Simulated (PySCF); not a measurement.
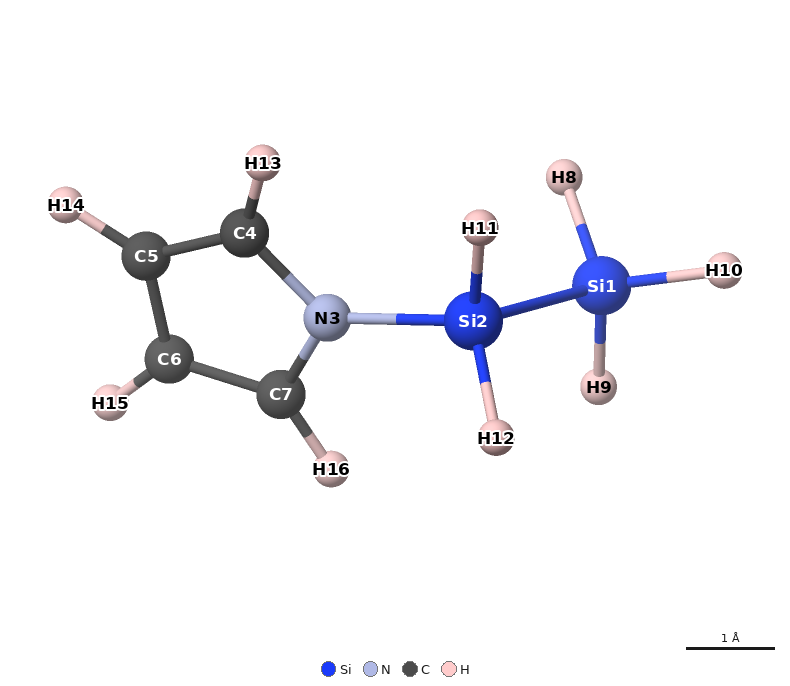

Numbered structure. Computed geometry: PBE0-D3(BJ)/def2-SVP optimisation. No frequency run is at hand to confirm it as a minimum.

**What is the geometry at C6?**

C6 has 3 neighbours (C5 at 1.42, C7 at 1.38, H15 at 1.09 Å); the arrangement is trigonal planar.

**What is the geometry at Si1?**

Si1 has 4 neighbours (Si2 at 2.35, H8 at 1.49, H9 at 1.50, H10 at 1.50 Å); the arrangement is tetrahedral.

**What is the geometry at C4?**

C4 has 3 neighbours (N3 at 1.38, C5 at 1.37, H13 at 1.09 Å); the arrangement is trigonal planar.

**Describe the coordination of atom 2.**

Si2 has 4 neighbours (Si1 at 2.35, N3 at 1.78, H11 at 1.49, H12 at 1.49 Å); the arrangement is tetrahedral.

**What is the dihedral angle Si2–N3–C7–C6?**

175° in size, that is anti.

The PBE0-D3(BJ)/def2-SVP geometry optimisation behind this (16 atoms in its input) took 83 s of wall time on one thread of Intel Xeon Platinum 8488C, with a peak memory of 0.61 GiB. The host was shared with other jobs.
